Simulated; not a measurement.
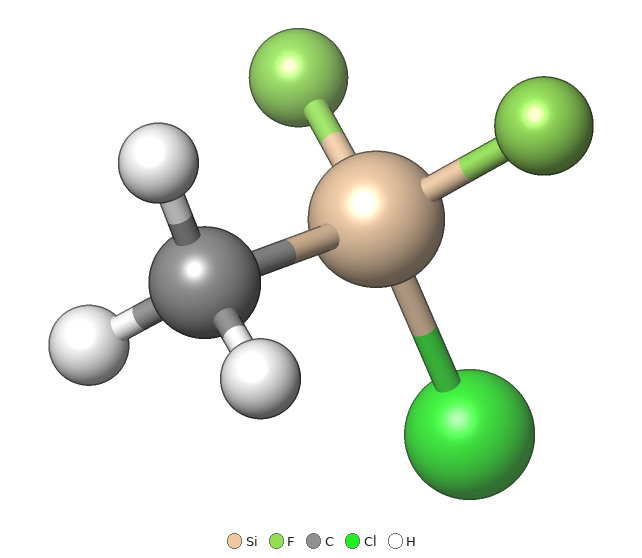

Every bond is drawn as one stick, whatever its order.

The geometry was computed by an optimisation with PBE0-D4/def2-TZVP.

Identify the structure.

It has 8 atoms: 1 carbon, 3 hydrogen, 1 chlorine, 2 fluorine and 1 silicon (CH3ClF2Si). The point group is Cs. Coordination: 1 Si tetrahedral; 1 C tetrahedral.

Timing: the PBE0-D4/def2-TZVP relaxation behind this took 13 s of wall time on one NVIDIA H100 GPU, with 4 threads of AMD EPYC 7R13. Shared host and GPU; development build.
